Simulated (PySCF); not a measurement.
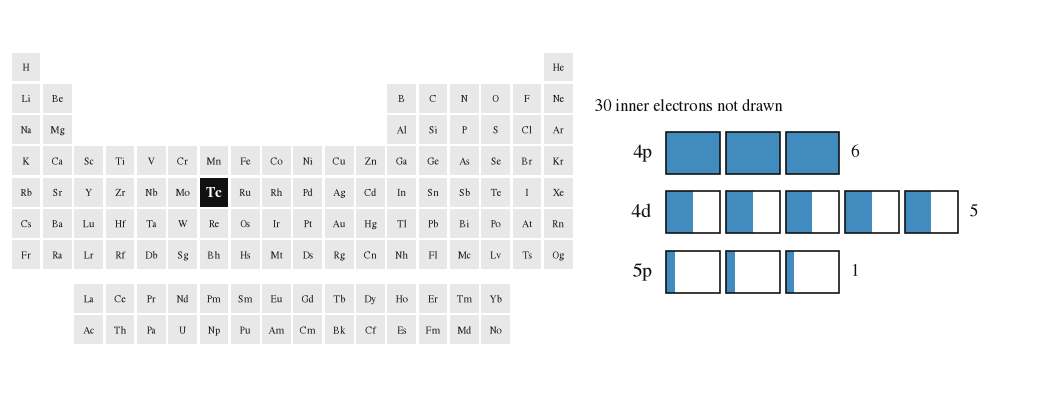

**Figure 1.** Left, the place of technetium in the periodic table; right, the outer shells of the nominal configuration: a box for each of the 2l + 1 orbitals, shaded by the share of the shell that is filled, with the electron count at the right.

## Atomic calculation, with input and output: Tc⁺

Tc⁺, configuration 1s2 2s2 2p6 3s2 3p6 3d10 4s2 4p6 4d5 5p1, multiplicity 7. Computed at this level: unrestricted LDA, aug-cc-pVTZ-DK, spin-free X2C-1e, Gaussian nucleus (PySCF).

Log (extracts):
```
damping factor = 0
level_shift factor = 0
DIIS = <class 'pyscf.scf.diis.CDIIS'>
diis_start_cycle = 1
diis_space = 10
diis_damp = 0
SCF conv_tol = 1e-09
SCF conv_tol_grad = None
number electrons alpha = 24  beta = 18
XC functionals = LDA,VWN
    P. A. M. Dirac.,  Math. Proc. Cambridge Philos. Soc. 26, 376 (1930)
    F. Bloch.,  Z. Phys. 57, 545 (1929)
    S. H. Vosko, L. Wilk, and M. Nusair.,  Can. J. Phys. 58, 1200 (1980)
cycle= 1 E= -4279.81203824841  delta_E= -0.0184  |g|= 0.0676  |ddm|= 0.872
cycle= 2 E= -4279.81221997747  delta_E= -0.000182  |g|= 0.0357  |ddm|= 0.128
cycle= 3 E= -4279.8123862906  delta_E= -0.000166  |g|= 0.00977  |ddm|= 0.0535
cycle= 4 E= -4279.81241174872  delta_E= -2.55e-05  |g|= 0.00026  |ddm|= 0.0125
cycle= 5 E= -4279.81241177898  delta_E= -3.03e-08  |g|= 4.46e-05  |ddm|= 0.000462
cycle= 6 E= -4279.81241177976  delta_E= -7.79e-10  |g|= 8.07e-07  |ddm|= 0.0001
converged SCF energy = -4279.81241177976  <S^2> = 12.000199  2S+1 = 7.0000568
```

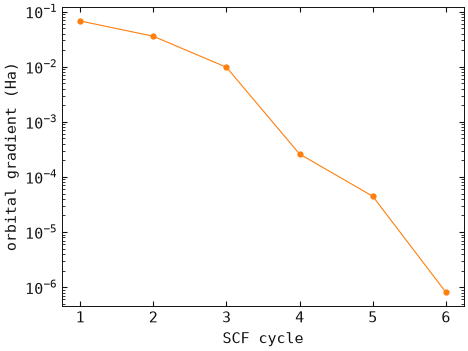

**Figure 2.** Convergence: orbital gradient against the SCF cycle. The residual falls at every step. It goes from 0.068 to 8.1×10⁻⁷ in 6 steps.

Input:
```python
from pyscf import gto, scf, dft, mp, cc
import basis_set_exchange as bse
mol = gto.M(atom="Tc 0 0 0", charge=1, spin=6, symmetry="D2h",
            basis=gto.basis.parse(bse.get_basis("aug-cc-pVTZ-DK", elements=["Tc"], fmt="nwchem")),
            nucmod="G")
mf = dft.UKS(mol, xc="LDA,VWN").sfx2c1e()
mf.irrep_nelec = {'Ag': (8, 6), 'B1g': (2, 1), 'B2g': (2, 1), 'B3g': (2, 1), 'B1u': (3, 3), 'B2u': (4, 3), 'B3u': (3, 3)}
mf.kernel()
```

The script is an equivalent of what the driver set up; the driver started from orbitals of its own, so the log can be shorter than this script's would be, and it computed the properties (radii, ⟨L²⟩, response) afterwards. It held the occupations shell by shell, which the script's counts by irreducible representation don't always enforce.

Key numbers:

| quantity | value |
| --- | --- |
| outcome | converged |
| total energy | −4279.8124 hartree |
| ⟨S²⟩ | 12.000 |
| ⟨L²⟩ | 2.01 |
| SCF iterations | 6 |
| hardware | 1 CPU thread, shared host |
| CPU time | 0.63 s (integrals apart) |

Notes:

The driver held the occupations shell by shell, and empty s levels lie below the filled 5p. This is not the ground configuration of the species.
